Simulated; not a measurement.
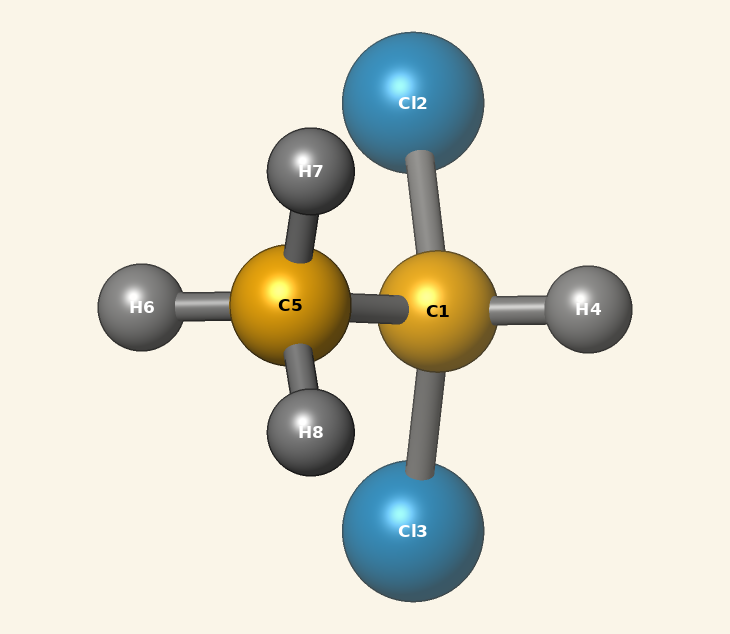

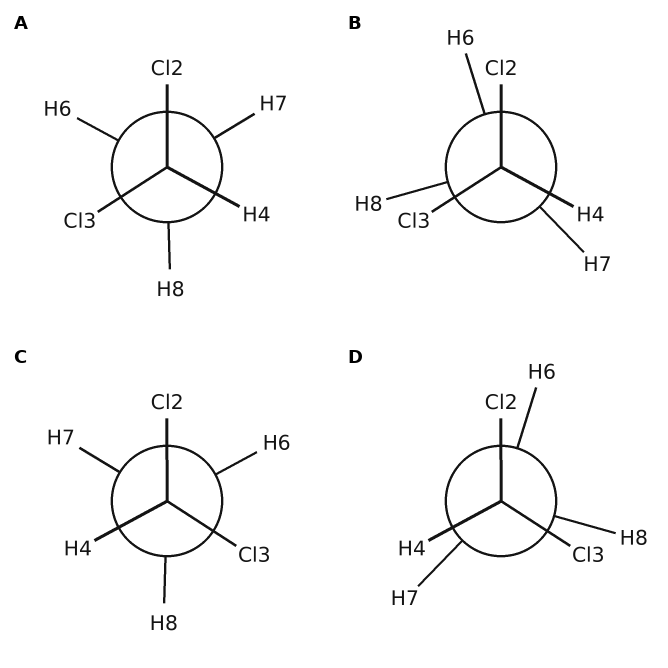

Distant atoms are faded towards the background colour. Bonds that would overlap in a projection are set slightly apart. The geometry was computed by an optimisation with PBE0-D4/def2-TZVP.

### Which Newman projection shows the view along C1–C5, with C1 in front?

C. The torsion angle Cl2–C1–C5–H6 is 61°, synclinal (gauche).

Run time: the PBE0-D4/def2-TZVP run behind this (8 atoms in its input) took 7.5 s of wall time on 4 threads of AMD EPYC 9B45. The host was shared, so the time is rough. The program was a development build.
